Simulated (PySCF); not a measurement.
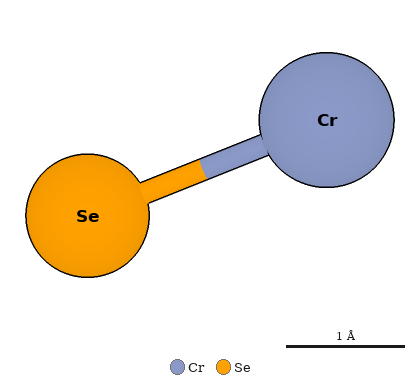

A diatomic species, drawn at its PBE/def2-TZVPP (UKS) bond length. Charge 0, quintet. Singly occupied orbitals: δ↑↑ σ↑ π↑. Program: PySCF 2.14.0; Cr def2-TZVPP, Se def2-TZVPP; non-relativistic.

Give the equilibrium distance, the harmonic wavenumber and the dissociation energy to ground-configuration atoms with BHandHLYP/def2-TZVPP (UKS); BP86/def2-TZVPP (UKS); CAM-B3LYP/def2-TZVPP (UKS); HF/def2-TZVPP (ROHF); MP2/def2-TZVPP (ROHF); PBE/def2-TZVPP (UKS); PBE0/def2-TZVPP (UKS); SCS-MP2/def2-TZVPP (ROHF); revPBE/def2-TZVPP (UKS).

The species is CrSe.

```csv
level,r_e (Å),ω_e (cm⁻¹),D_e (eV)
BHandHLYP/def2-TZVPP (UKS),2.365,258,2.39
BP86/def2-TZVPP (UKS),2.221,332,3.17
CAM-B3LYP/def2-TZVPP (UKS),2.289,281,2.68
HF/def2-TZVPP (ROHF),2.291,359,−0.25
MP2/def2-TZVPP (ROHF),2.156,391,1.34
PBE/def2-TZVPP (UKS),2.227,328,3.12
PBE0/def2-TZVPP (UKS),2.283,289,2.61
SCS-MP2/def2-TZVPP (ROHF),2.186,377,1.83
revPBE/def2-TZVPP (UKS),2.244,317,2.89
```

The determinant isn't a pure spin state (⟨S²⟩ up to 6.88).
